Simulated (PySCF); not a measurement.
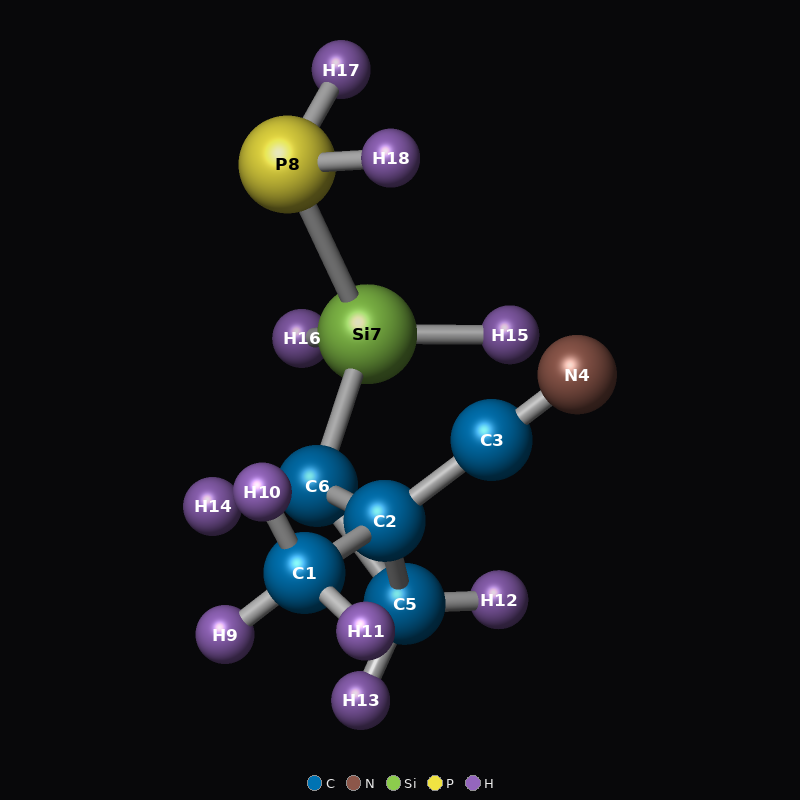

The computed structure is the end point of a GFN2-xTB optimisation. No frequency run is at hand to confirm it as a minimum. Electric field gradients from the ground-state density, PBE0/pcSseg-1 (PySCF 2.14.0), non-relativistic apart from any core potentials.

Give the largest field-gradient component, the quadrupole coupling constant and the asymmetry for 14N at N4 (Q = 20.44 mb).

```json
{"atom": "N4", "V_zz (a.u.)": "−0.944", "e²qQ/h (MHz)": "−4.54", "η": "0.15"}
```

The geometry is semi-empirical. Around P, Si such bond lengths and angles can be off by a tenth of an ångström or more and by several degrees, and values that hang on the shape move with them.

Time and hardware: the PBE0/pcSseg-1 NMR shielding run behind this (18 atoms in its input) took 2.4 min (wall time) on one thread of Intel Xeon at 2.5 GHz, with a peak memory of 0.92 GiB. The host was shared with other jobs, which can slow a run.
